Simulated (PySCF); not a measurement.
# NMR shielding calculation of C5H7FO2

- system: C5H7FO2, SMILES C=C[C@@H]1OCO[C@@H]1F
- method: GIAO KT3/pcSseg-1 NMR shielding, non-relativistic, IEF-PCM tetrahydrofuran (PySCF 2.14.0)

The geometry comes from this level: GFN2-xTB. Figures and captions count atoms from 1; the log counts them from 0 in places.

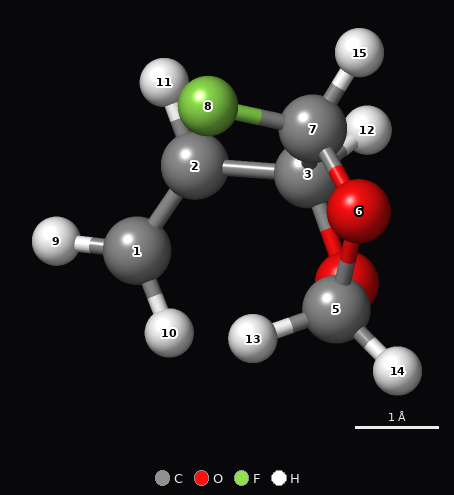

*The structure as given in the input (ball-and-stick view, seen at a tilt; atoms are numbered from 1 in the order of the input).*

The input:
```
{"job": {"xc": "KT3", "basis": "pcSseg-1", "solvent": "tetrahydrofuran", "kind": "nmr", "pop": false}, "charge": 0, "multiplicity": 1}
C      2.010363     0.661364     0.625140
C      1.380453    -0.451814     0.306943
C      0.176577    -0.506369    -0.593195
O     -0.274930     0.761647    -1.037989
C     -1.403491     1.070096    -0.280134
O     -2.065507    -0.157455    -0.062750
C     -1.075997    -1.085011     0.133607
F     -0.815998    -1.230221     1.482898
H      2.869995     0.658713     1.271504
H      1.689728     1.613889     0.237460
H      1.690845    -1.415716     0.683763
H      0.407376    -1.103676    -1.484543
H     -1.129523     1.528857     0.686748
H     -2.058411     1.732578    -0.848598
H     -1.405894    -2.068895    -0.214145
```

The first line tells a small driver script what to run in PySCF; the rest is the geometry in Å.

Launched with:
```bash
OMP_NUM_THREADS=1 python <driver script> task.json out
```

What the program printed:
```
coarse grid: 13032 points
cycle   1  E = -450.9550491264  dE =  1.180e+00  |g| = 1.060e+00  |ddm| = 3.461e+00
cycle   2  E = -450.5531673371  dE =  4.019e-01  |g| = 1.827e+00  |ddm| = 2.218e+00
cycle   3  E = -451.1419758236  dE = -5.888e-01  |g| = 1.694e-01  |ddm| = 1.600e+00
cycle   4  E = -451.1472010026  dE = -5.225e-03  |g| = 8.768e-02  |ddm| = 2.054e-01
cycle   5  E = -451.1488961103  dE = -1.695e-03  |g| = 3.127e-02  |ddm| = 8.501e-02
cycle   6  E = -451.1491296010  dE = -2.335e-04  |g| = 8.208e-03  |ddm| = 2.686e-02
cycle   7  E = -451.1491463146  dE = -1.671e-05  |g| = 2.113e-03  |ddm| = 7.753e-03
cycle   8  E = -451.1491471312  dE = -8.167e-07  |g| = 7.117e-04  |ddm| = 2.031e-03
final grid: 127664 points
cycle   9  E = -451.2616781005  dE = -2.282e-04  |g| = 3.180e-02  |ddm| = 6.303e-02
cycle  10  E = -451.2612634772  dE =  4.146e-04  |g| = 5.927e-02  |ddm| = 6.241e-02
cycle  11  E = -451.2618308450  dE = -5.674e-04  |g| = 2.315e-03  |ddm| = 4.322e-02
cycle  12  E = -451.2618316583  dE = -8.134e-07  |g| = 1.167e-03  |ddm| = 2.283e-03
cycle  13  E = -451.2618319275  dE = -2.691e-07  |g| = 2.220e-04  |ddm| = 1.036e-03
cycle  14  E = -451.2618319388  dE = -1.130e-08  |g| = 8.426e-05  |ddm| = 2.300e-04
cycle  15  E = -451.2618319404  dE = -1.613e-09  |g| = 3.079e-05  |ddm| = 8.125e-05
cycle  16  E = -451.2618319406  dE = -2.192e-10  |g| = 6.334e-06  |ddm| = 2.726e-05
```

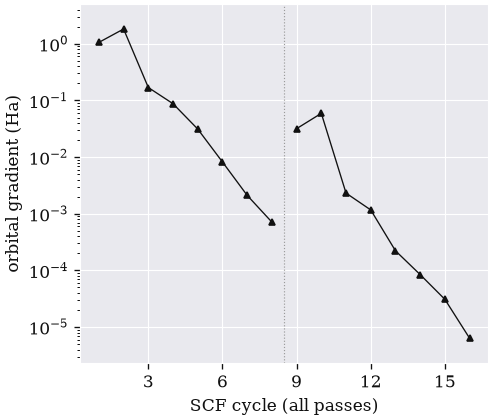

*Convergence of the self-consistent field: orbital gradient against the SCF cycle. The dotted line marks the change from a coarse to the final integration grid.*

The first 8 cycles use a coarse grid, the final grid takes over at cycle 9, and the field converges after 16 cycles in all.

```
converged SCF energy = -451.2618319406

GIAO shielding tensors (ppm)
atom      isotropic    diamagn.    paramagn.     s11        s22        s33       span
  0 C       77.097     253.474    -176.377    -26.880     82.858    175.312    202.192
  1 C       55.935     256.534    -200.599    -50.963     67.861    150.908    201.871
  2 C       99.305     250.229    -150.925     72.198     97.306    128.409     56.212
  3 O      243.104     398.521    -155.417    150.666    259.665    318.982    168.316
  4 C       86.775     246.089    -159.314     49.415     91.228    119.681     70.266
  5 O      181.862     397.487    -215.625    129.630    148.764    267.192    137.562
  6 C       72.611     246.286    -173.675     42.075     75.802     99.956     57.881
  7 F      314.295     477.742    -163.447    228.138    345.215    369.532    141.394
  8 H       26.373      28.679      -2.306     23.477     25.549     30.093      6.617
  9 H       26.016      32.354      -6.338     23.148     24.254     30.648      7.500
 10 H       25.826      31.548      -5.722     23.869     25.538     28.071      4.202
 11 H       26.509      30.495      -3.986     22.925     25.087     31.514      8.589
 12 H       26.208      30.812      -4.604     22.103     25.364     31.157      9.053
 13 H       26.085      28.212      -2.127     21.889     24.902     31.464      9.575
 14 H       25.385      28.966      -3.581     21.598     24.833     29.725      8.127
```

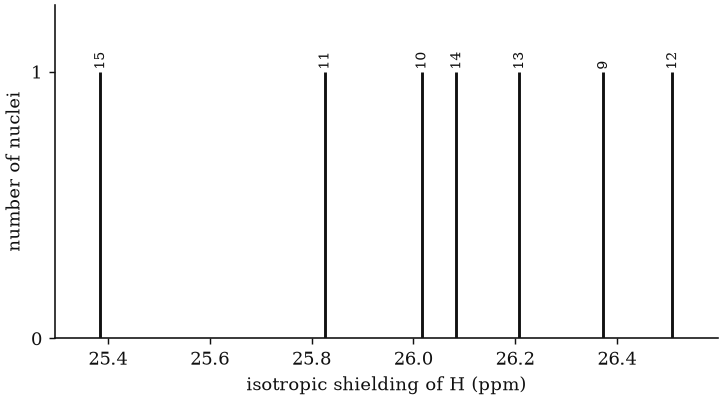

*Isotropic shieldings of the hydrogen nuclei in this fixed geometry, labelled by atom number; shielding grows to the right, so chemical shift grows to the left.*

The least shielded is H15 (25.4 ppm), the most shielded H12 (26.5 ppm).

Results in brief:

| quantity | value |
| --- | --- |
| outcome | converged |
| total energy | −451.261832 hartree |
| HOMO | −6.40 eV |
| LUMO | −0.72 eV |
| dipole moment | 1.06 D |
| isotropic shielding, C | 55.9 to 99.3 ppm |
| isotropic shielding, O | 181.9 to 243.1 ppm |
| isotropic shielding, F | 314.3 ppm |
| isotropic shielding, H | 25.4 to 26.5 ppm |
| hardware | 1 CPU thread, shared host |
| wall time | 14 s |
| peak memory | 0.72 GiB |

Hardware: one thread of Arm Neoverse V2. The machine was shared with other jobs.
